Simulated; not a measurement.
# C$_{2}$H$_{8}$O$_{2}$Si (SMILES COC[SiH2]O): what the fields show

```xyz
13

C    -1.2753   -0.8302    0.9317
O    -0.3255    0.1671    1.2028
C     0.9138   -0.0593    0.5427
Si    0.8096    0.4818   -1.2740
O    -0.1155    1.8448   -1.2917
H    -1.5112   -0.8995   -0.1391
H    -0.9238   -1.8145    1.2692
H    -2.1836   -0.5717    1.4762
H     1.6495    0.5701    1.0530
H     1.2423   -1.1009    0.6698
H     0.2046   -0.5698   -2.1384
H     2.1646    0.7883   -1.8011
H    -0.6290    1.9589   -0.4865
```

Geometry: PBE0-D4/def2-TZVP.

Theory: RKS PBE0-D4/def2-TZVPP.

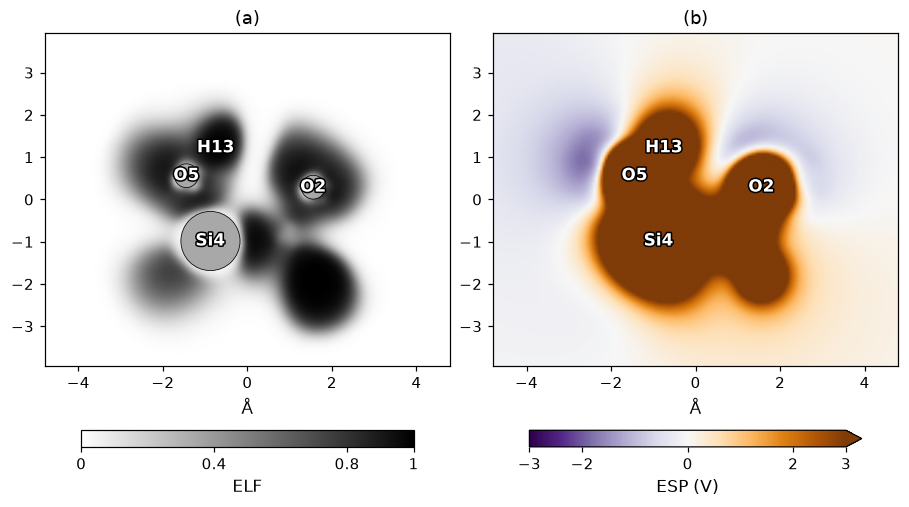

Figure 1. (a) ELF; (b) molecular electrostatic potential on the plane of atoms Si4, O5 and H13. Grey discs cover the atomic cores in the ELF map.

**What do the fields say about this system?**

The section cuts through O, Si and H sites.
Si–O (1.65 Å): the ELF peaks at about 0.85 between the atoms; a shared but strongly polarised pair.
O–H (0.96 Å): the ELF climbs to about 1 towards the hydrogen, as it does in any bond to H; a covalent bond by its length.
The ELF also peaks beside O2 and O5, away from the bonds: lone-pair regions.
In this plane, outside the dense part of the molecule, the potential is most negative (−1.8 V) near O5.

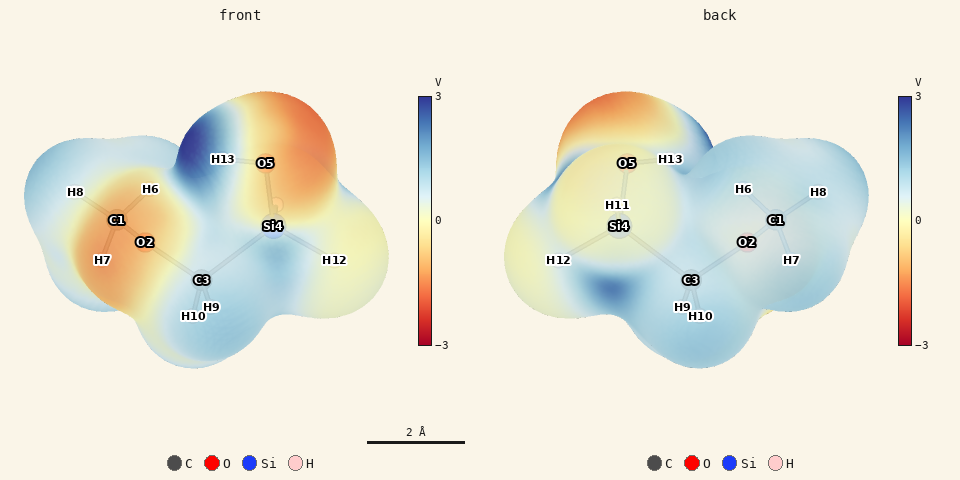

Figure 2. The electrostatic potential painted on the density surface at 0.004 e/bohr³, seen from the front and from behind; red is negative and blue positive.

**Which sites attract a positive test charge, and which a negative one?**

A positive charge is drawn to the negative regions and a negative charge to the positive ones. The most negative region (about −1.6 V, or −37 kcal/mol for a unit charge) lies over O5, the most positive (about +2.9 V, or +67 kcal/mol for a unit charge) over H13. O5 is a likely acceptor of a hydrogen bond.

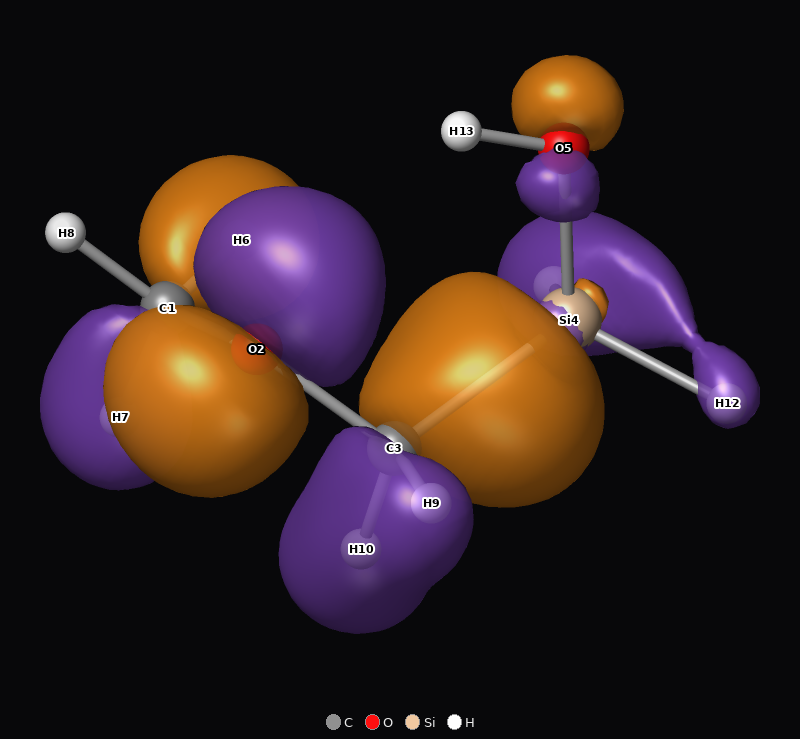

Figure 3. The HOMO at ±0.1 Å⁻³ᐟ² (orange and purple are the two phases), seen across its widest extent.

**Describe this orbital and give its energy.**

Its weight (Hirshfeld) is mainly on O2 (about 45 %), C3 (about 15 %), Si4 (about 10 %) and C1 (about 5 %). Its energy is −7.29 eV.

Run time: the PBE0-D4/def2-TZVPP single point behind this (13 atoms in its input) needed 2.8 s of wall time on 4 threads of Arm Neoverse V2. The command was `dft run in.yaml --threads 4 --pin off --events-out ev --progress --plain --max-ram 10444MiB`. The host was shared with other jobs. The program was a development build.
